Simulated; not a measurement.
```xyz
9
charge 1, multiplicity 1
C    -0.7142    1.5089   -0.2374
Al   -0.1532   -0.2631    0.1910
C     1.1256   -1.5334    0.8232
F    -0.9129   -1.4541   -1.1728
H    -0.3019    2.2241    0.4783
H    -1.8050    1.5817   -0.2048
H    -0.3808    1.7860   -1.2413
H     1.2328   -2.0863    1.7596
H    -0.4960   -2.1492   -1.6474
```

Work out the structure from the coordinates.

It has 9 atoms: 2 carbon, 5 hydrogen, 1 aluminium and 1 fluorine (C2H5AlF(+)). This geometry has C1 symmetry. Coordination, clear cases only: 1 C tetrahedral; 1 C bent; 1 F bent.

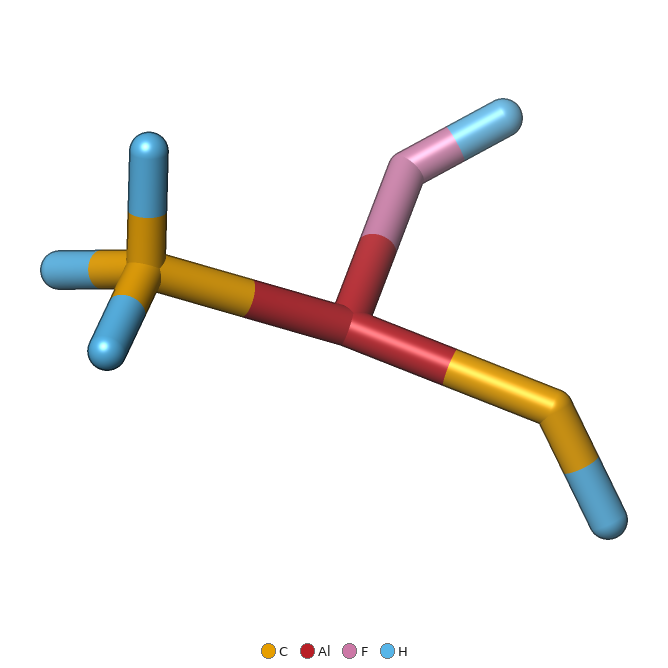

The picture comes from a calculation with the program.

Time and hardware: the CCSD(T)/def2-TZVPP run behind this (9 atoms in its input) took 91 s of wall time on 2 threads of Arm Neoverse V2. The host was shared with other jobs. The program was a development build.
